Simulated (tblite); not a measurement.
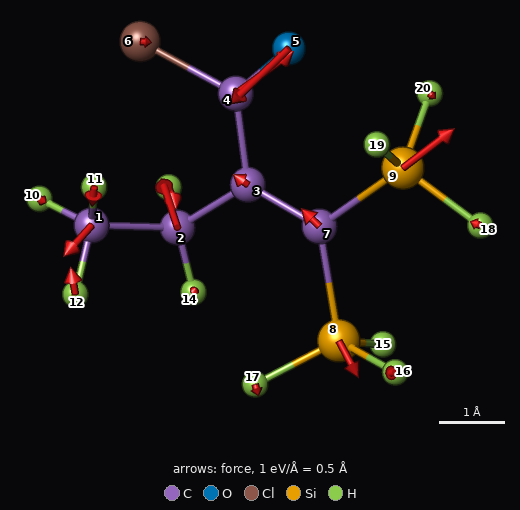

Starting geometry of C5H11ClOSi2 with the computed forces as red arrows. A ball-and-stick model, seen at a tilt.

Method: GFN2-xTB geometry optimisation, gas phase in tblite. 

### What follows when this structure is relaxed?

It isn't relaxed: the largest force vector, on a C atom, is 2.84 eV/Å. The final displacements have little in common with the starting forces (cosine between the two patterns 0.15). The atom that moves furthest after the best rigid fit is an H atom (1.08 Å). Largest moves by element: H 1.08 Å, Cl 0.36 Å, C 0.25 Å, Si 0.13 Å, O 0.12 Å. Near-neighbour distances that change, for instance: O–Si 2.579 → 2.454 Å, C–Si 1.828 → 1.908 Å, C–H 1.146 → 1.091 Å, C–O 1.240 → 1.202 Å. Among the angles between lasting bonds that change: H–Si–H 113.2° → 118.3°, C–C–H 105.5° → 110.4°, C–C–H 114.0° → 109.2°. Among other motions, groups turn about C–C by about 50°, C–Si by about 20°. Over 130 geometry steps the energy falls by 0.635 eV.

Time and hardware: the GFN2-xTB geometry optimisation behind this (20 atoms in its input) took 1.4 s on one thread of Arm Neoverse V1, with a peak memory of 0.18 GiB. The host was shared with other jobs, which can slow a run.
